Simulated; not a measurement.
## Geometry relaxation of CH6FOSn (part 1 of 2)

- system: CH6FOSn, multiplicity 2
- method: UKS PBE-D4/def2-mTZVP

It belongs to a series of runs on one base structure; here: end point A relaxed. Figures and captions count atoms from 1; the log counts them from 0 in places.

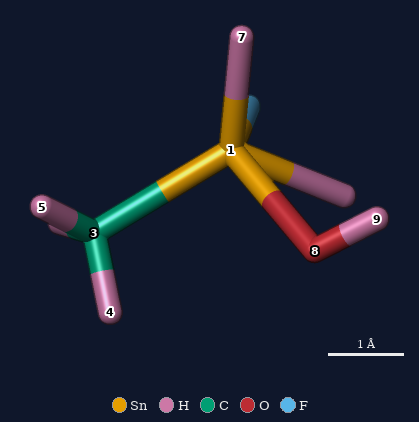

*The starting structure (stick view, seen at a tilt; atoms are numbered from 1 in the order of the input). Sticks mark near contacts.*

## Input file
```yaml
crystal:
  periodic: [false, false, false]
  atoms:
    - { symbol: Sn, position_ang: [0.106974, 0.111591, 0.37024] }
    - { symbol: H, position_ang: [-0.408232, -1.097476, 1.555147] }
    - { symbol: C, position_ang: [2.040468, 0.08557, -0.525193] }
    - { symbol: H, position_ang: [2.321502, -0.951611, -0.741769] }
    - { symbol: H, position_ang: [2.0401, 0.65869, -1.458524] }
    - { symbol: H, position_ang: [2.764987, 0.521691, 0.171153] }
    - { symbol: H, position_ang: [-1.104469, 1.258689, -0.056376] }
    - { symbol: O, position_ang: [-0.646695, -1.713512, -0.451331] }
    - { symbol: H, position_ang: [-1.609858, -1.79255, -0.287375] }
    - { symbol: F, position_ang: [0.532622, 0.674319, 2.277729] }
magnetization:
  spin_polarized: true
  initial_magnetization: 1
basis:
  gaussian: { orbitals: def2-mTZVP }
hamiltonian:
  xc: pbe
  dispersion: d4
relax:
  f_tol: 0.03
  max_steps: 50
```

Machine: 4 threads of Arm Neoverse V2, 24 GiB of memory available, shared host.

Launched with:
```bash
dft run input.yaml --threads 4 --pin off --max-ram 5120MiB --backend cpu --events-out ev --progress --plain --runs-dir out
```

## Output
```
The last accepted step is kept in [file] (removed where the run ends without a failure and the disk answers)
Engine: dft, aarch64-unknown-linux-gnu
Functional definition: PBE
  parameter kappa = 0.804
  parameter beta = 0.06672455060314922
  exchange = pbe_x(kappa = kappa, mu = beta*pi^2/3)
  correlation = pbe_c(beta = beta)
1120 factors; their error is unknown
mean field evaluation 1: about -11706.9364 eV, gradient 6.7e1 eV
mean field evaluation 2: about -11589.3590 eV, gradient 1.5e2 eV
mean field evaluation 4: about -11722.7939 eV, gradient 2.1e1 eV
mean field evaluation 8: about -11724.3335 eV, gradient 5.5e-1 eV
mean field evaluation 16: about -11724.2952 eV, gradient 1.3e-3 eV
mean field -11724.29522687 eV, -430.8599025748 hartree, gradient 1.6e-5 eV, S^2 0.755661; 0 other end points of the search recorded, 0 dependent functions left out
the calculation of the forces begins
reference -11724.29527876 eV, -430.8599044817 hartree; 26, 25 occupied and 90, 91 virtual orbitals, 1120 factors
relax step   1: F+E_penalty+E_count = -11724.46069286 eV  Δ(F+E_penalty+E_count) = +0.000e0 eV  max|allowed force component| = 8.610e-1 eV/Å  Δτ_max = 0.0000 Å  (36 SCF iters, accepted)
these checks for a lower state are left out or cut short: starts, cluster_reference, orbital_swaps, neighbouring_geometries, increment
1120 factors; their error is unknown
mean field -11724.40094048 eV, -430.8637874783 hartree, gradient 1.8e-5 eV, S^2 0.756593; 0 other end points of the search recorded, 0 dependent functions left out
[... from here on the field's lines of each further geometry are left out, up to the last ...]
relax step   2: F+E_penalty+E_count = -11724.56635806 eV  Δ(F+E_penalty+E_count) = -1.057e-1 eV  max|allowed force component| = 3.695e-1 eV/Å  Δτ_max = 0.1946 Å  (37 SCF iters, accepted)
relax step   3: F+E_penalty+E_count = -11724.58735023 eV  Δ(F+E_penalty+E_count) = -2.099e-2 eV  max|allowed force component| = 5.015e-1 eV/Å  Δτ_max = 0.1115 Å  (36 SCF iters, accepted)
relax step   4: F+E_penalty+E_count = -11724.60080662 eV  Δ(F+E_penalty+E_count) = -1.346e-2 eV  max|allowed force component| = 2.843e-1 eV/Å  Δτ_max = 0.0715 Å  (35 SCF iters, accepted)
relax step   5: F+E_penalty+E_count = -11724.61018664 eV  Δ(F+E_penalty+E_count) = -9.380e-3 eV  max|allowed force component| = 1.957e-1 eV/Å  Δτ_max = 0.0899 Å  (37 SCF iters, accepted)
relax step   6: F+E_penalty+E_count = -11724.61636140 eV  Δ(F+E_penalty+E_count) = -6.175e-3 eV  max|allowed force component| = 1.573e-1 eV/Å  Δτ_max = 0.0735 Å  (35 SCF iters, accepted)
relax step   7: F+E_penalty+E_count = -11724.63018764 eV  Δ(F+E_penalty+E_count) = -1.383e-2 eV  max|allowed force component| = 1.616e-1 eV/Å  Δτ_max = 0.1270 Å  (35 SCF iters, accepted)
relax step   8: F+E_penalty+E_count = -11724.69214809 eV  Δ(F+E_penalty+E_count) = -6.196e-2 eV  max|allowed force component| = 6.520e-1 eV/Å  Δτ_max = 0.1364 Å  (34 SCF iters, accepted)
relax step   9: F+E_penalty+E_count = -11724.97751735 eV  Δ(F+E_penalty+E_count) = -2.854e-1 eV  max|allowed force component| = 1.897e0 eV/Å  Δτ_max = 0.1925 Å  (40 SCF iters, accepted)
relax step  10: F+E_penalty+E_count = -11725.50792106 eV  Δ(F+E_penalty+E_count) = -5.304e-1 eV  max|allowed force component| = 2.345e0 eV/Å  Δτ_max = 0.1944 Å  (40 SCF iters, accepted)
relax step  11: F+E_penalty+E_count = -11725.84200747 eV  Δ(F+E_penalty+E_count) = -3.341e-1 eV  max|allowed force component| = 8.572e-1 eV/Å  Δτ_max = 0.1945 Å  (33 SCF iters, accepted)
relax step  12: F+E_penalty+E_count = -11725.92522150 eV  Δ(F+E_penalty+E_count) = -8.321e-2 eV  max|allowed force component| = 6.622e-1 eV/Å  Δτ_max = 0.2000 Å  (33 SCF iters, accepted)
relax step  13: F+E_penalty+E_count = -11725.98906179 eV  Δ(F+E_penalty+E_count) = -6.384e-2 eV  max|allowed force component| = 1.432e0 eV/Å  Δτ_max = 0.1961 Å  (39 SCF iters, accepted)
relax step  14: F+E_penalty+E_count = -11726.05300653 eV  Δ(F+E_penalty+E_count) = -6.394e-2 eV  max|allowed force component| = 2.559e-1 eV/Å  Δτ_max = 0.1697 Å  (39 SCF iters, accepted)
relax step  15: F+E_penalty+E_count = -11726.09664585 eV  Δ(F+E_penalty+E_count) = -4.364e-2 eV  max|allowed force component| = 3.656e-1 eV/Å  Δτ_max = 0.1775 Å  (32 SCF iters, accepted)
relax step  16: F+E_penalty+E_count = -11726.11482817 eV  Δ(F+E_penalty+E_count) = -1.818e-2 eV  max|allowed force component| = 3.618e-1 eV/Å  Δτ_max = 0.1960 Å  (32 SCF iters, accepted)
relax step  17: F+E_penalty+E_count = -11726.11820303 eV  Δ(F+E_penalty+E_count) = -3.375e-3 eV  max|allowed force component| = 3.744e-1 eV/Å  Δτ_max = 0.0966 Å  (32 SCF iters, accepted)
relax step  18: F+E_penalty+E_count = -11726.12778527 eV  Δ(F+E_penalty+E_count) = -9.582e-3 eV  max|allowed force component| = 1.985e-1 eV/Å  Δτ_max = 0.0396 Å  (33 SCF iters, accepted)
relax step  19: F+E_penalty+E_count = -11726.13369658 eV  Δ(F+E_penalty+E_count) = -5.911e-3 eV  max|allowed force component| = 4.725e-2 eV/Å  Δτ_max = 0.1204 Å  (33 SCF iters, accepted)
relax step  20: F+E_penalty+E_count = -11726.13557804 eV  Δ(F+E_penalty+E_count) = -1.881e-3 eV  max|allowed force component| = 1.221e-1 eV/Å  Δτ_max = 0.0834 Å  (33 SCF iters, accepted)
relax step  21: F+E_penalty+E_count = -11726.13650287 eV  Δ(F+E_penalty+E_count) = -9.248e-4 eV  max|allowed force component| = 4.641e-2 eV/Å  Δτ_max = 0.0194 Å  (34 SCF iters, accepted)
the calculation of the forces begins
reference -11725.97501044 eV, -430.9216334825 hartree; 26, 25 occupied and 90, 91 virtual orbitals, 1120 factors
relax step  22: F+E_penalty+E_count = -11726.13692392 eV  Δ(F+E_penalty+E_count) = -4.211e-4 eV  max|allowed force component| = 8.169e-3 eV/Å  Δτ_max = 0.0215 Å  (34 SCF iters, accepted)
1120 factors; their error is unknown
mean field evaluation 192: about -11725.9750 eV, gradient 2.1e-3 eV
```

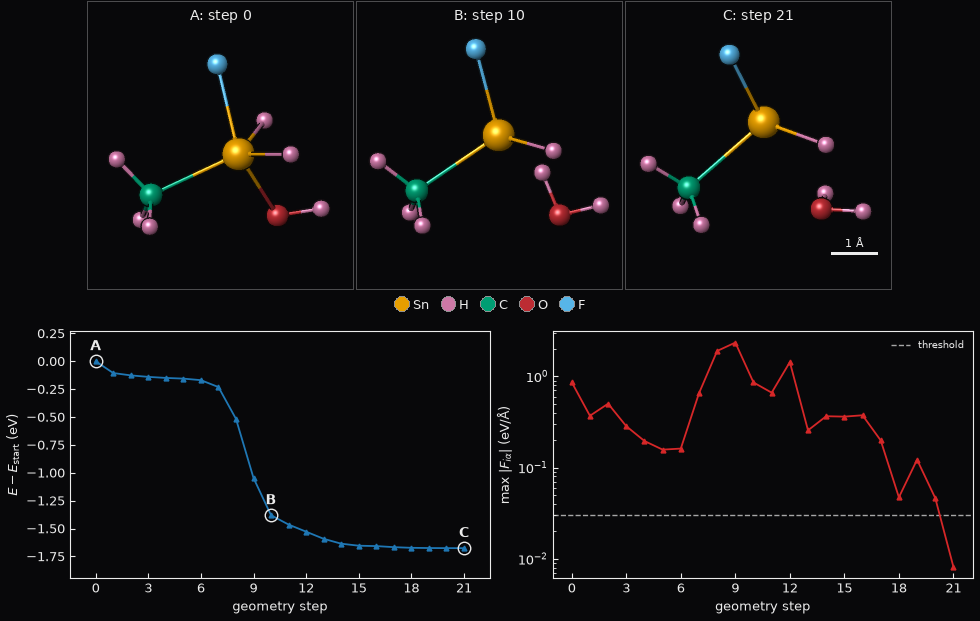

*Frames of the relaxation (ball-and-stick view, seen at a tilt) above the curves, on which the letters mark them (the first geometry is step 0 here and step 1 in the log).*

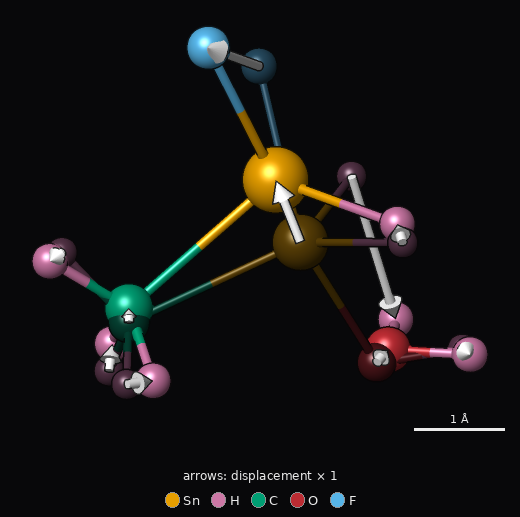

*Start (faint) and end (solid) with the displacements as white arrows, at true length (ball-and-stick view, seen at a tilt). The two geometries are laid on each other by the best rigid fit.*

The energy falls by 1.676 eV in 21 geometry steps. The largest force component goes from 0.86 to 0.0082 eV/Å. H2 moves most after the best rigid fit: 1.96 Å. By element the largest moves are H 1.96 Å, F 1.44 Å, Sn 0.76 Å, O 0.26 Å, C 0.17 Å. Distances before and after: Sn1–H2 1.770 → 3.310 Å, H2–O8 2.112 → 0.976 Å, Sn1–O8 2.139 → 2.835 Å, Sn1–C3 2.131 → 2.187 Å. New bonds form: H2–O8 (2.11 → 0.98 Å). Bonds break: Sn1–H2 (1.77 → 3.31 Å), Sn1–O8 (2.14 → 2.83 Å). Among the angles that change: C3–Sn1–H7 122.8° → 112.8°, Sn1–C3–H5 110.6° → 108.4°. (Atoms are counted from 1 in the order of the input.)

```
mean field -11725.97495722 eV, -430.9216315266 hartree, gradient 1.7e-5 eV, S^2 0.751197; 1 other end points of the search recorded, 0 dependent functions left out
the calculation of the forces begins
reference -11725.97501044 eV, -430.9216334825 hartree; 26, 25 occupied and 90, 91 virtual orbitals, 1120 factors
Total energy: -11726.13697714 eV, -430.9275856488 hartree
Atom 0 at     0.353885     0.411669     1.016096 Å, force     0.000356    -0.000977     0.001649 eV/Å
Atom 1 at    -0.806664    -2.608252     0.316016 Å, force    -0.001431    -0.000383    -0.001130 eV/Å
Atom 2 at     2.042254     0.105240    -0.340563 Å, force    -0.003550     0.001431    -0.005728 eV/Å
Atom 3 at     2.294532    -0.958717    -0.406846 Å, force     0.008169    -0.002199     0.001068 eV/Å
Atom 4 at     1.760274     0.478453    -1.334209 Å, force    -0.003526     0.000062     0.005773 eV/Å
Atom 5 at     2.891109     0.676921     0.052458 Å, force     0.005441    -0.001554     0.001009 eV/Å
Atom 6 at    -1.048352     1.122867     0.212473 Å, force    -0.004633     0.003151     0.002376 eV/Å
Atom 7 at    -0.757353    -1.845014    -0.290476 Å, force     0.001393    -0.001212    -0.000039 eV/Å
Atom 8 at    -1.691301    -1.612547    -0.454969 Å, force    -0.001122     0.001197    -0.000643 eV/Å
Atom 9 at     0.999015     1.984779     2.083722 Å, force    -0.001096     0.000483    -0.004336 eV/Å
Dipole moment:    -0.444924    -0.947975    -0.375162 e Å
```

## Trajectory as extended XYZ (Å, eV, eV/Å), 22 frames, from step=1 to step=22
```
10
Properties=species:S:1:pos:R:3:forces:R:3 step=1 energy=-11724.46069
Sn    0.1070    0.1116    0.3702    0.1570   0.5689  -0.5560
H    -0.4082   -1.0975    1.5551   -0.3759  -0.8610   0.4634
C     2.0405    0.0856   -0.5252    0.0835  -0.0373  -0.0251
H     2.3215   -0.9516   -0.7418   -0.0181  -0.0210  -0.0055
H     2.0401    0.6587   -1.4585   -0.0063   0.0257  -0.0470
H     2.7650    0.5217    0.1712   -0.0115   0.0189   0.0330
H    -1.1045    1.2587   -0.0564    0.0061   0.0163  -0.0154
O    -0.6467   -1.7135   -0.4513    0.0486   0.0257   0.0010
H    -1.6099   -1.7926   -0.2874   -0.0216  -0.0012   0.0144
F     0.5326    0.6743    2.2777    0.1382   0.2652   0.1372
10
Properties=species:S:1:pos:R:3:forces:R:3 step=2 energy=-11724.56636
Sn    0.1091    0.1329    0.3829    0.1464   0.2624   0.3440
H    -0.4876   -1.2745    1.5403   -0.0058  -0.0738  -0.1086
C     2.0410    0.0886   -0.5282    0.0546  -0.0728   0.0311
H     2.3107   -0.9534   -0.7384    0.0000   0.0035  -0.0065
H     2.0446    0.6580   -1.4652   -0.0336   0.0125  -0.0077
H     2.7636    0.5239    0.1713   -0.0007   0.0043   0.0010
H    -1.0912    1.2863   -0.0624   -0.0427  -0.0318   0.0198
O    -0.6338   -1.6904   -0.4532   -0.0317  -0.0014   0.1491
H    -1.5909   -1.7912   -0.2613    0.0024   0.0017  -0.0526
F     0.5721    0.7754    2.2679   -0.0889  -0.1047  -0.3695
10
Properties=species:S:1:pos:R:3:forces:R:3 step=3 energy=-11724.58735
Sn    0.1209    0.1554    0.4042    0.1284   0.2049   0.5015
H    -0.4837   -1.3657    1.4763    0.0305   0.0471  -0.0999
C     2.0479    0.0804   -0.5205    0.0385   0.0310  -0.0168
H     2.3280   -0.9656   -0.6981   -0.0361   0.0267   0.0127
H     2.0175    0.6156   -1.4790    0.0262  -0.0245   0.0233
H     2.7765    0.5555    0.1481   -0.0336  -0.0179  -0.0278
H    -1.1230    1.2669   -0.0345    0.0073  -0.0176  -0.0058
O    -0.6224   -1.6882   -0.3909   -0.4786  -0.1483  -0.0070
H    -1.6098   -1.7278   -0.3179    0.4215   0.0295  -0.0059
F     0.5854    0.8290    2.2659   -0.1041  -0.1308  -0.3742
10
Properties=species:S:1:pos:R:3:forces:R:3 step=4 energy=-11724.60081
Sn    0.1237    0.1676    0.4125    0.0841   0.1861   0.2843
H    -0.4698   -1.4009    1.4157    0.0493   0.0514  -0.0447
C     2.0488    0.0850   -0.5168    0.0173   0.0027  -0.0263
H     2.3107   -0.9671   -0.6845    0.0058   0.0274  -0.0010
H     2.0314    0.6127   -1.4801   -0.0002  -0.0273   0.0415
H     2.7814    0.5539    0.1516   -0.0283  -0.0209  -0.0214
H    -1.1288    1.2658   -0.0334    0.0023  -0.0079  -0.0095
O    -0.6314   -1.6844   -0.3822   -0.1676  -0.1700  -0.0501
H    -1.6094   -1.7221   -0.2828    0.0877   0.0135  -0.0213
F     0.5807    0.8449    2.2537   -0.0504  -0.0551  -0.1514
10
Properties=species:S:1:pos:R:3:forces:R:3 step=5 energy=-11724.61019
Sn    0.1312    0.1925    0.4404   -0.0565  -0.1957  -0.0428
H    -0.4161   -1.4359    1.3526    0.0098   0.0768  -0.1119
C     2.0469    0.0847   -0.5084    0.0097   0.0104  -0.0390
H     2.3017   -0.9711   -0.6627   -0.0008   0.0262   0.0089
H     2.0256    0.5971   -1.4797   -0.0069  -0.0181   0.0409
H     2.7861    0.5594    0.1474   -0.0032  -0.0148  -0.0128
H    -1.1279    1.2724   -0.0320    0.0063  -0.0133  -0.0025
O    -0.6533   -1.7087   -0.3706    0.0894   0.0481   0.0122
H    -1.6312   -1.7133   -0.2917   -0.0692   0.0057   0.0362
F     0.5744    0.8782    2.2584    0.0212   0.0747   0.1109
```

The PBE-D4/def2-mTZVP relaxation behind this (10 atoms in its input) took 43 s of wall time on 4 threads of Arm Neoverse V2. The machine was shared with other jobs. The program was a development build.
